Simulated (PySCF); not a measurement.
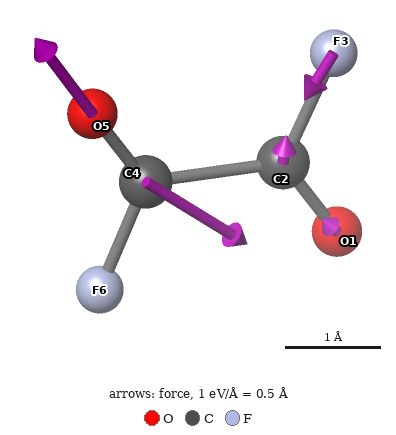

Starting geometry of C₂O₂F₂ with the computed forces as purple arrows. A ball-and-stick model, seen from a free direction.

The start comes from GFN2-xTB. Its atoms were then displaced at random by about 0.01 Å.

All numbers below come from PySCF, PBE0-D3(BJ)/def2-SVP geometry optimisation, gas phase. 

What follows when this structure is relaxed?

It isn't relaxed: the largest force vector, on C4, is 3.14 eV/Å. The final displacements follow the starting forces only in part (cosine between the two patterns 0.55). Over 6 geometry steps the energy falls by 1.82 kcal/mol. The largest move after the best rigid fit is that of F3, 0.042 Å. Largest moves by element: F 0.042 Å, C 0.033 Å, O 0.024 Å. Some distances before and after: C2–C4 1.572 → 1.530 Å, C2–F3 1.349 → 1.316 Å, C4–O5 1.152 → 1.178 Å. The run took 14 s on 1 thread of Arm Neoverse V1, with other jobs on the host.
